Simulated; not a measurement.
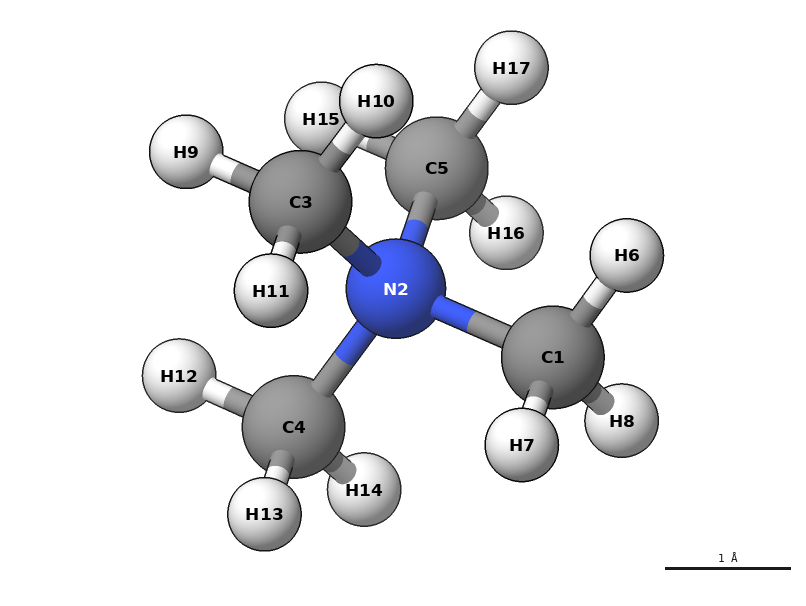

Numbered structure. State: charge +1, singlet. Computed geometry: PBE0-D4/def2-TZVP optimisation. No frequency run is at hand to confirm it as a minimum.

List the bonds and their lengths.

```csv
bond,length (Å)
C1–N2,1.490
C1–H6,1.089
C1–H7,1.089
C1–H8,1.089
N2–C3,1.490
N2–C4,1.490
N2–C5,1.490
C3–H9,1.089
C3–H10,1.089
C3–H11,1.089
C4–H12,1.089
C4–H13,1.089
C4–H14,1.089
C5–H15,1.089
C5–H16,1.089
C5–H17,1.089
```

Run time: the PBE0-D4/def2-TZVP relaxation behind this took 21 s of wall time on one NVIDIA H100 GPU, with 4 threads (processor not recorded). Shared GPU; development build.
